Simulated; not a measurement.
## Nudged elastic band of C32H2O (part 1 of 3)

System: C32H2O (slab, 35 atoms in the cell).
Method: DFT PBE-D3(BJ), scalar-relativistic, plane waves, PAW, no spin polarisation.

It belongs to a series of runs on one base structure; here: band between the two ends.

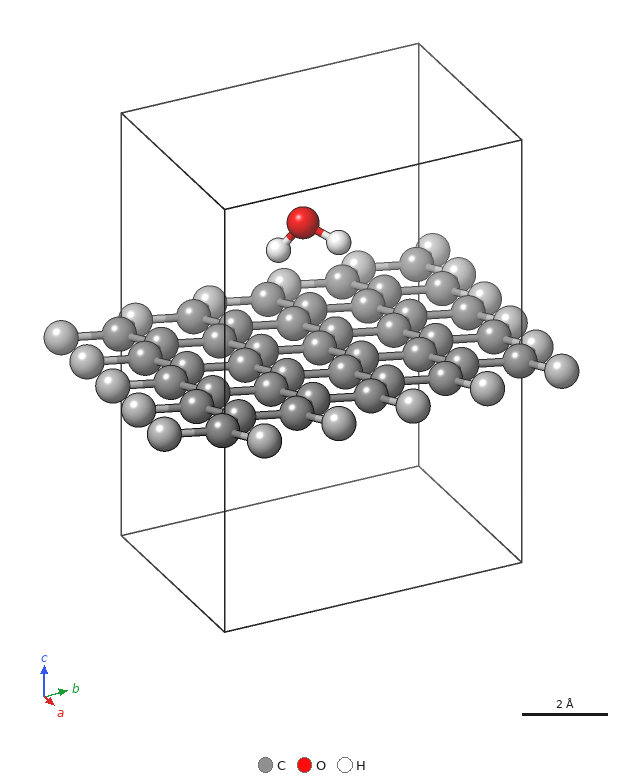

**Figure 1.** The starting structure (ball-and-stick view of the cell of the calculation, with the vacuum cut short, seen slightly off an axis; neighbours outside the cell are drawn fainter).

## Input file
```yaml
crystal:
  lattice:
    - [9.864, 0.0, 0.0]
    - [-4.932, 8.542475, 0.0]
    - [0.0, 0.0, 13.0]
  atoms:
    - { symbol: C, position: [-0.00716169, -0.00420096, 0.06713121] }
    - { symbol: C, position: [0.15948862, 0.07909156, 0.06707232] }
    - { symbol: C, position: [-0.00717219, 0.2457875, 0.06708819] }
    - { symbol: C, position: [0.15947726, 0.32913096, 0.06701271] }
    - { symbol: C, position: [-0.007132, 0.49577169, 0.06702017] }
    - { symbol: C, position: [0.15952009, 0.57912175, 0.0670341] }
    - { symbol: C, position: [-0.00712738, 0.74579376, 0.06704356] }
    - { symbol: C, position: [0.15953372, 0.82911325, 0.06709384] }
    - { symbol: C, position: [0.24285154, -0.00422893, 0.0670439] }
    - { symbol: C, position: [0.40950825, 0.0790491, 0.06694222] }
    - { symbol: C, position: [0.24273924, 0.24574029, 0.06696335] }
    - { symbol: C, position: [0.40948162, 0.32910787, 0.06665957] }
    - { symbol: C, position: [0.24283693, 0.49579539, 0.06692228] }
    - { symbol: C, position: [0.40948405, 0.5791671, 0.06673549] }
    - { symbol: C, position: [0.24285986, 0.74578361, 0.06705365] }
    - { symbol: C, position: [0.40951693, 0.82912294, 0.06702438] }
    - { symbol: C, position: [0.49286607, -0.00423114, 0.06701314] }
    - { symbol: C, position: [0.65951937, 0.07912668, 0.06700487] }
    - { symbol: C, position: [0.49290452, 0.2457298, 0.06668045] }
    - { symbol: C, position: [0.65958288, 0.32908602, 0.06663443] }
    - { symbol: C, position: [0.49282617, 0.49587522, 0.06647009] }
    - { symbol: C, position: [0.65954606, 0.57916209, 0.06660521] }
    - { symbol: C, position: [0.49284376, 0.74580889, 0.06691158] }
    - { symbol: C, position: [0.65950306, 0.82915518, 0.06699716] }
    - { symbol: C, position: [0.74284772, -0.00419089, 0.06708584] }
    - { symbol: C, position: [0.90951041, 0.07913023, 0.06712059] }
    - { symbol: C, position: [0.74287324, 0.24577129, 0.06688505] }
    - { symbol: C, position: [0.9095147, 0.32911724, 0.06700405] }
    - { symbol: C, position: [0.74289311, 0.49575521, 0.06666659] }
    - { symbol: C, position: [0.90957116, 0.57912585, 0.06694056] }
    - { symbol: C, position: [0.74288433, 0.74586643, 0.06692609] }
    - { symbol: C, position: [0.90954817, 0.82914978, 0.06705921] }
    - { symbol: O, position: [0.5518178, 0.41987791, 0.32224199] }
    - { symbol: H, position: [0.48294346, 0.36085076, 0.26589945] }
    - { symbol: H, position: [0.63607695, 0.51058416, 0.2884749] }
basis:
  ecutwfc: 420.0
kpoints:
  mp_grid: { grid: [2, 2, 1] }
hamiltonian:
  xc: pbe
  dispersion: d3bj
scf:
  occupations: { method: fermi_dirac, width: 0.02 }
  lower_state_search: "off"
neb:
  images: 5
  f_tol: 0.03
  initial_path: linear
  max_iterations: 80
  final_atoms:
    - { symbol: C, position: [-0.00715228, -0.00419089, 0.06708584] }
    - { symbol: C, position: [0.15951041, 0.07913023, 0.06712059] }
    - { symbol: C, position: [-0.00712676, 0.24577129, 0.06688505] }
    - { symbol: C, position: [0.1595147, 0.32911724, 0.06700405] }
    - { symbol: C, position: [-0.00710689, 0.49575521, 0.06666659] }
    - { symbol: C, position: [0.15957116, 0.57912585, 0.06694056] }
    - { symbol: C, position: [-0.00711567, 0.74586643, 0.06692609] }
    - { symbol: C, position: [0.15954817, 0.82914978, 0.06705921] }
    - { symbol: C, position: [0.24283831, -0.00420096, 0.06713121] }
    - { symbol: C, position: [0.40948862, 0.07909156, 0.06707232] }
    - { symbol: C, position: [0.24282781, 0.2457875, 0.06708819] }
    - { symbol: C, position: [0.40947726, 0.32913096, 0.06701271] }
    - { symbol: C, position: [0.242868, 0.49577169, 0.06702017] }
    - { symbol: C, position: [0.40952009, 0.57912175, 0.0670341] }
    - { symbol: C, position: [0.24287262, 0.74579376, 0.06704356] }
    - { symbol: C, position: [0.40953372, 0.82911325, 0.06709384] }
    - { symbol: C, position: [0.49285154, -0.00422893, 0.0670439] }
    - { symbol: C, position: [0.65950825, 0.0790491, 0.06694222] }
    - { symbol: C, position: [0.49273924, 0.24574029, 0.06696335] }
    - { symbol: C, position: [0.65948162, 0.32910787, 0.06665957] }
    - { symbol: C, position: [0.49283693, 0.49579539, 0.06692228] }
    - { symbol: C, position: [0.65948405, 0.5791671, 0.06673549] }
    - { symbol: C, position: [0.49285986, 0.74578361, 0.06705365] }
    - { symbol: C, position: [0.65951693, 0.82912294, 0.06702438] }
    - { symbol: C, position: [0.74286607, -0.00423114, 0.06701314] }
    - { symbol: C, position: [0.90951937, 0.07912668, 0.06700487] }
    - { symbol: C, position: [0.74290452, 0.2457298, 0.06668045] }
    - { symbol: C, position: [0.90958288, 0.32908602, 0.06663443] }
    - { symbol: C, position: [0.74282617, 0.49587522, 0.06647009] }
    - { symbol: C, position: [0.90954606, 0.57916209, 0.06660521] }
    - { symbol: C, position: [0.74284376, 0.74580889, 0.06691158] }
    - { symbol: C, position: [0.90950306, 0.82915518, 0.06699716] }
    - { symbol: O, position: [0.8018178, 0.41987791, 0.32224199] }
    - { symbol: H, position: [0.73294346, 0.36085076, 0.26589945] }
    - { symbol: H, position: [0.88607695, 0.51058416, 0.2884749] }
  order_check: true
```

Machine: 2 threads of AMD EPYC (Zen 5), 24 GiB of memory available, shared host.

Command:
```bash
dft run input.yaml --threads 2 --pin off --max-ram 5120MiB --backend cpu --events-out ev --progress --plain --runs-dir out
```

## The program's output
```
Warning: neb: disabling space-group detection — the band's intermediate images generally break the endpoint symmetry, so no spatial operation reduces the k-mesh or symmetrises the density, except that a semilocal band can use its path's symmetry ahead of convergence; time reversal is kept, so that k and −k are solved as one point where they differ and the mesh holds both, and exact exchange and, on two spinor components, a DFT+U term hold to it where the run has them: on two components no moment then forms, and a state that bears one, which a typed moment (crystal.atoms[].spin; refused beside efield: under a hybrid functional) reaches, can lie lower, under hf by electronvolts; crystal.symmetry.detect: false (a key that needs symmetry detection or time reversal refuses this as the deck is read) with time_reversal: false beside it drops time reversal too
Engine: dft, x86_64-unknown-linux-gnu
Pseudopotentials: kind: paw
Pseudopotential: C, paw, valence charge 4, recommended cutoff 420 eV (normal), C.paw
Pseudopotential: O, paw, valence charge 6, recommended cutoff 420 eV (normal), O.paw
Pseudopotential: H, paw, valence charge 1, recommended cutoff 420 eV (normal), H.paw
Functional definition: PBE
  parameter kappa = 0.804
  parameter beta = 0.06672455060314922
  exchange = pbe_x(kappa = kappa, mu = beta*pi^2/3)
  correlation = pbe_c(beta = beta)
parallel-image band execution: 2 concurrent image workers
NEB image 0
Crystal: 35 atoms, lattice volume = 1095.419 Å³
Basis set: ecut = 420 eV, 21463 PW (Γ), exchange–correlation on 144×144×180 points (8 copies of the dense FFT grid, shifted against one another)
Bands: 103, of which v1, the nominal top of the filled ones, is band 68 counted from 1 (67 counted from 0)
Symmetry: 1 space group operations
k-points: 4
Non-local potential: C, projectors of the file, l = 0: 2, l = 1: 2, l = 2: 1
Non-local potential: O, projectors of the file, l = 0: 2, l = 1: 2, l = 2: 1
Non-local potential: H, projectors of the file, l = 0: 2, l = 1: 1
PAW form: soft (Blöchl's): semilocal exchange-correlation on the pseudo side does not see the compensation charge
PAW one-centre angular grid: C, 110 points (default); XC on 64 Gauss nodes
PAW one-centre angular grid: O, 110 points (default); XC on 64 Gauss nodes
PAW one-centre angular grid: H, 110 points (default); XC on 64 Gauss nodes
Initial density: superposition of atomic densities (neutral atoms: chi_scale 0, normalization atom), corrected by the library's trained network
Initial wavefunctions: pseudopotential atomic-orbital guess
Functional: x = pbe(κ = 0.804, μ = 0.2195149727645171), c = pbe(β = 0.06672455060314922)
SCF iter   1: F=—  HF=-8632.364181 eV  |F-HF|=—  |Δ(HF+E_count)|=         —  Δρ=2.28e-3  dr2=6.11e-2  ethr=1.77e-3  ⟨swp⟩=9.2  Hψ=2259  notcnv=0  defer=86
preconditioner: auto → Resta (q_TF=auto, 1.927 Å⁻¹)  ε∞=1.8  [insulator: Δε(μ)=1.959 eV  Ē_g=14.598 eV  σ=0.020 eV  W_gap=1.00  n_scr=108 (ndim 8)  ℏωp=13.1 eV  f_vac=0.677  D(μ)=0.00/eV (n_scr^D=0)  ε∞_Penn≈1.8  vacuum switching on, ρ_ref=1.5e-2 e/Å³]
SCF iter   2: F=—  HF=-8632.362705 eV  |F-HF|=—  |Δ(HF+E_count)|=   1.48e-3  Δρ=1.30e-3  dr2=1.55e-2  ethr=4.50e-5  ⟨swp⟩=2.0  Hψ=775  notcnv=0  defer=113
SCF iter   3: F=—  HF=-8632.361615 eV  |F-HF|=—  |Δ(HF+E_count)|=   1.09e-3  Δρ=5.28e-4  dr2=4.29e-3  ethr=1.14e-5  ⟨swp⟩=2.0  Hψ=598  notcnv=0  defer=113
SCF iter   4: F=—  HF=-8632.363030 eV  |F-HF|=—  |Δ(HF+E_count)|=   1.42e-3  Δρ=1.44e-4  dr2=3.04e-4  ethr=3.16e-6  ⟨swp⟩=2.0  Hψ=583  notcnv=0  defer=113
SCF iter   5: F=—  HF=-8632.363061 eV  |F-HF|=—  |Δ(HF+E_count)|=   3.06e-5  Δρ=6.40e-5  dr2=2.95e-5  ethr=2.23e-7  ⟨swp⟩=2.0  Hψ=571  notcnv=0  defer=113
SCF iter   6: F=—  HF=-8632.363208 eV  |F-HF|=—  |Δ(HF+E_count)|=   1.47e-4  Δρ=2.04e-5  dr2=4.16e-6  ethr=2.17e-8  ⟨swp⟩=2.2  Hψ=572  notcnv=0  defer=113
SCF iter   7: F=—  HF=-8632.363216 eV  |F-HF|=—  |Δ(HF+E_count)|=   8.40e-6  Δρ=4.77e-6  dr2=2.64e-7  ethr=3.06e-9  ⟨swp⟩=2.2  Hψ=572  notcnv=0  defer=113
SCF iter   8: F=-8632.363216 eV  HF=-8632.363216 eV  |F-HF|=3.07e-8  |Δ(HF+E_count)|=   2.66e-8  Δρ=1.48e-6  dr2=3.03e-8  ethr=7.35e-11  ⟨swp⟩=5.0  Hψ=1310  notcnv=0
SCF 1 converged in 8 iterations: F = -8632.363216 eV  dr2 = 3.03e-8
  greatest PAW one-centre occupation: 0.869 electrons in one spin orbital (limit 2), on the O atom at site 32 (counted from 0), in its partial waves of l = 0
NSCF: frozen V_eff on 4 k-points
NEB image 6
SCF iter   1: F=—  HF=-8632.364133 eV  |F-HF|=—  |Δ(HF+E_count)|=         —  Δρ=2.28e-3  dr2=6.11e-2  ethr=1.77e-3  ⟨swp⟩=9.5  Hψ=2298  notcnv=0  defer=85
preconditioner: auto → Resta (q_TF=auto, 1.927 Å⁻¹)  ε∞=1.8  [insulator: Δε(μ)=1.959 eV  Ē_g=14.572 eV  σ=0.020 eV  W_gap=1.00  n_scr=108 (ndim 8)  ℏωp=13.1 eV  f_vac=0.677  D(μ)=0.00/eV (n_scr^D=0)  ε∞_Penn≈1.8  vacuum switching on, ρ_ref=1.5e-2 e/Å³]
SCF iter   2: F=—  HF=-8632.362722 eV  |F-HF|=—  |Δ(HF+E_count)|=   1.41e-3  Δρ=1.30e-3  dr2=1.56e-2  ethr=4.50e-5  ⟨swp⟩=2.0  Hψ=775  notcnv=0  defer=113
SCF iter   3: F=—  HF=-8632.361620 eV  |F-HF|=—  |Δ(HF+E_count)|=   1.10e-3  Δρ=5.28e-4  dr2=4.29e-3  ethr=1.14e-5  ⟨swp⟩=2.0  Hψ=598  notcnv=0  defer=113
SCF iter   4: F=—  HF=-8632.363028 eV  |F-HF|=—  |Δ(HF+E_count)|=   1.41e-3  Δρ=1.44e-4  dr2=3.01e-4  ethr=3.15e-6  ⟨swp⟩=2.0  Hψ=583  notcnv=0  defer=113
SCF iter   5: F=—  HF=-8632.363062 eV  |F-HF|=—  |Δ(HF+E_count)|=   3.39e-5  Δρ=6.39e-5  dr2=2.96e-5  ethr=2.21e-7  ⟨swp⟩=2.0  Hψ=571  notcnv=0  defer=113
SCF iter   6: F=—  HF=-8632.363208 eV  |F-HF|=—  |Δ(HF+E_count)|=   1.46e-4  Δρ=2.04e-5  dr2=4.16e-6  ethr=2.18e-8  ⟨swp⟩=2.0  Hψ=571  notcnv=0  defer=113
SCF iter   7: F=—  HF=-8632.363216 eV  |F-HF|=—  |Δ(HF+E_count)|=   8.31e-6  Δρ=4.77e-6  dr2=2.64e-7  ethr=3.06e-9  ⟨swp⟩=2.0  Hψ=571  notcnv=0  defer=113
SCF iter   8: F=-8632.363216 eV  HF=-8632.363216 eV  |F-HF|=2.97e-8  |Δ(HF+E_count)|=   2.56e-8  Δρ=1.49e-6  dr2=3.12e-8  ethr=7.35e-11  ⟨swp⟩=5.0  Hψ=1318  notcnv=0
SCF 2 converged in 8 iterations: F = -8632.363216 eV  dr2 = 3.12e-8
NSCF: frozen V_eff on 4 k-points
NEB end point (image 0): max|allowed force component| = 2.305e-2 eV/Å (the criterion of neb.relax_end_points is 1.000e-2)
NEB end point (image 6): max|allowed force component| = 2.305e-2 eV/Å (the criterion of neb.relax_end_points is 1.000e-2)
NEB image 1
SCF iter   1: F=—  HF=-8632.363046 eV  |F-HF|=—  |Δ(HF+E_count)|=         —  Δρ=2.27e-3  dr2=6.17e-2  ethr=1.77e-3  ⟨swp⟩=9.5  Hψ=2304  notcnv=0  defer=89
preconditioner: auto → Resta (q_TF=auto, 1.927 Å⁻¹)  ε∞=1.8  [insulator: Δε(μ)=1.959 eV  Ē_g=14.579 eV  σ=0.020 eV  W_gap=1.00  n_scr=108 (ndim 8)  ℏωp=13.1 eV  f_vac=0.677  D(μ)=0.00/eV (n_scr^D=0)  ε∞_Penn≈1.8  vacuum switching on, ρ_ref=1.5e-2 e/Å³]
SCF iter   2: F=—  HF=-8632.361568 eV  |F-HF|=—  |Δ(HF+E_count)|=   1.48e-3  Δρ=1.30e-3  dr2=1.58e-2  ethr=4.54e-5  ⟨swp⟩=2.0  Hψ=775  notcnv=0  defer=113
SCF iter   3: F=—  HF=-8632.360244 eV  |F-HF|=—  |Δ(HF+E_count)|=   1.32e-3  Δρ=5.27e-4  dr2=4.36e-3  ethr=1.16e-5  ⟨swp⟩=2.0  Hψ=598  notcnv=0  defer=113
[...]
NEB image 2
preconditioner: auto → Resta (q_TF=auto, 1.927 Å⁻¹)  ε∞=1.8  [insulator: Δε(μ)=1.958 eV  Ē_g=14.576 eV  σ=0.020 eV  W_gap=1.00  n_scr=108 (ndim 8)  ℏωp=13.1 eV  f_vac=0.677  D(μ)=0.00/eV (n_scr^D=0)  ε∞_Penn≈1.8  vacuum switching on, ρ_ref=1.5e-2 e/Å³]
NEB image 3
preconditioner: auto → Resta (q_TF=auto, 1.927 Å⁻¹)  ε∞=1.8  [insulator: Δε(μ)=1.954 eV  Ē_g=14.575 eV  σ=0.020 eV  W_gap=1.00  n_scr=108 (ndim 8)  ℏωp=13.1 eV  f_vac=0.676  D(μ)=0.00/eV (n_scr^D=0)  ε∞_Penn≈1.8  vacuum switching on, ρ_ref=1.5e-2 e/Å³]
NEB image 4
preconditioner: auto → Resta (q_TF=auto, 1.927 Å⁻¹)  ε∞=1.8  [insulator: Δε(μ)=1.954 eV  Ē_g=14.573 eV  σ=0.020 eV  W_gap=1.00  n_scr=108 (ndim 8)  ℏωp=13.1 eV  f_vac=0.676  D(μ)=0.00/eV (n_scr^D=0)  ε∞_Penn≈1.8  vacuum switching on, ρ_ref=1.5e-2 e/Å³]
NEB image 5
preconditioner: auto → Resta (q_TF=auto, 1.927 Å⁻¹)  ε∞=1.8  [insulator: Δε(μ)=1.956 eV  Ē_g=14.575 eV  σ=0.020 eV  W_gap=1.00  n_scr=108 (ndim 8)  ℏωp=13.1 eV  f_vac=0.677  D(μ)=0.00/eV (n_scr^D=0)  ε∞_Penn≈1.8  vacuum switching on, ρ_ref=1.5e-2 e/Å³]
NEB iter   1: max|band force component| = 3.689e-2 eV/Å  barrier→ = 0.0062 eV  barrier← = 0.0062 eV  CI = image 3  Δτ_max = 0.1742 Å  (56 SCF iters)
NEB image 1
Initial density: handed on by an earlier stage of this run
Initial wavefunctions: those handed on with the density
preconditioner: auto → Resta (q_TF=auto, 1.927 Å⁻¹)  ε∞=1.8  [insulator: Δε(μ)=1.961 eV  Ē_g=14.354 eV  σ=0.020 eV  W_gap=1.00  n_scr=108 (ndim 8)  ℏωp=13.1 eV  f_vac=0.678  D(μ)=0.00/eV (n_scr^D=0)  ε∞_Penn≈1.8  vacuum switching on, ρ_ref=1.5e-2 e/Å³]
NEB image 2
preconditioner: auto → Resta (q_TF=auto, 1.927 Å⁻¹)  ε∞=1.8  [insulator: Δε(μ)=1.959 eV  Ē_g=14.349 eV  σ=0.020 eV  W_gap=1.00  n_scr=108 (ndim 8)  ℏωp=13.1 eV  f_vac=0.678  D(μ)=0.00/eV (n_scr^D=0)  ε∞_Penn≈1.8  vacuum switching on, ρ_ref=1.5e-2 e/Å³]
NEB image 3
preconditioner: auto → Resta (q_TF=auto, 1.927 Å⁻¹)  ε∞=1.8  [insulator: Δε(μ)=1.956 eV  Ē_g=14.345 eV  σ=0.020 eV  W_gap=1.00  n_scr=108 (ndim 8)  ℏωp=13.1 eV  f_vac=0.678  D(μ)=0.00/eV (n_scr^D=0)  ε∞_Penn≈1.8  vacuum switching on, ρ_ref=1.5e-2 e/Å³]
  greatest PAW one-centre occupation: 0.870 electrons in one spin orbital (limit 2), on the O atom at site 32 (counted from 0), in its partial waves of l = 0
NEB image 4
preconditioner: auto → Resta (q_TF=auto, 1.927 Å⁻¹)  ε∞=1.8  [insulator: Δε(μ)=1.956 eV  Ē_g=14.347 eV  σ=0.020 eV  W_gap=1.00  n_scr=108 (ndim 8)  ℏωp=13.1 eV  f_vac=0.678  D(μ)=0.00/eV (n_scr^D=0)  ε∞_Penn≈1.8  vacuum switching on, ρ_ref=1.5e-2 e/Å³]
NEB image 5
preconditioner: auto → Resta (q_TF=auto, 1.927 Å⁻¹)  ε∞=1.8  [insulator: Δε(μ)=1.958 eV  Ē_g=14.352 eV  σ=0.020 eV  W_gap=1.00  n_scr=108 (ndim 8)  ℏωp=13.1 eV  f_vac=0.678  D(μ)=0.00/eV (n_scr^D=0)  ε∞_Penn≈1.8  vacuum switching on, ρ_ref=1.5e-2 e/Å³]
NEB iter   2: max|band force component| = 2.484e-1 eV/Å  barrier→ = 0.0092 eV  barrier← = 0.0092 eV  CI = image 3  Δτ_max = 0.0514 Å  (38 SCF iters)
NEB image 1
preconditioner: auto → Resta (q_TF=auto, 1.927 Å⁻¹)  ε∞=1.8  [insulator: Δε(μ)=1.960 eV  Ē_g=14.357 eV  σ=0.020 eV  W_gap=1.00  n_scr=108 (ndim 8)  ℏωp=13.1 eV  f_vac=0.678  D(μ)=0.00/eV (n_scr^D=0)  ε∞_Penn≈1.8  vacuum switching on, ρ_ref=1.5e-2 e/Å³]
NEB image 2
preconditioner: auto → Resta (q_TF=auto, 1.927 Å⁻¹)  ε∞=1.8  [insulator: Δε(μ)=1.957 eV  Ē_g=14.354 eV  σ=0.020 eV  W_gap=1.00  n_scr=108 (ndim 8)  ℏωp=13.1 eV  f_vac=0.678  D(μ)=0.00/eV (n_scr^D=0)  ε∞_Penn≈1.8  vacuum switching on, ρ_ref=1.5e-2 e/Å³]
NEB image 3
preconditioner: auto → Resta (q_TF=auto, 1.927 Å⁻¹)  ε∞=1.8  [insulator: Δε(μ)=1.954 eV  Ē_g=14.347 eV  σ=0.020 eV  W_gap=1.00  n_scr=108 (ndim 8)  ℏωp=13.1 eV  f_vac=0.677  D(μ)=0.00/eV (n_scr^D=0)  ε∞_Penn≈1.8  vacuum switching on, ρ_ref=1.5e-2 e/Å³]
NEB image 4
preconditioner: auto → Resta (q_TF=auto, 1.927 Å⁻¹)  ε∞=1.8  [insulator: Δε(μ)=1.955 eV  Ē_g=14.353 eV  σ=0.020 eV  W_gap=1.00  n_scr=108 (ndim 8)  ℏωp=13.1 eV  f_vac=0.678  D(μ)=0.00/eV (n_scr^D=0)  ε∞_Penn≈1.8  vacuum switching on, ρ_ref=1.5e-2 e/Å³]
NEB image 5
preconditioner: auto → Resta (q_TF=auto, 1.927 Å⁻¹)  ε∞=1.8  [insulator: Δε(μ)=1.957 eV  Ē_g=14.355 eV  σ=0.020 eV  W_gap=1.00  n_scr=108 (ndim 8)  ℏωp=13.1 eV  f_vac=0.678  D(μ)=0.00/eV (n_scr^D=0)  ε∞_Penn≈1.8  vacuum switching on, ρ_ref=1.5e-2 e/Å³]
NEB iter   3: max|band force component| = 1.062e-1 eV/Å  barrier→ = 0.0053 eV  barrier← = 0.0053 eV  CI = image 3  Δτ_max = 0.0728 Å  (32 SCF iters)
NEB image 1
preconditioner: auto → Resta (q_TF=auto, 1.927 Å⁻¹)  ε∞=1.8  [insulator: Δε(μ)=1.961 eV  Ē_g=14.357 eV  σ=0.020 eV  W_gap=1.00  n_scr=108 (ndim 8)  ℏωp=13.1 eV  f_vac=0.678  D(μ)=0.00/eV (n_scr^D=0)  ε∞_Penn≈1.8  vacuum switching on, ρ_ref=1.5e-2 e/Å³]
```

Timing: the PBE-D3(BJ) path search behind this (35 atoms in its input) took 4.8 min (wall time) on 2 threads of AMD EPYC 9B45 (Zen 5). The machine was shared, so the time is rough. The program was a development build.
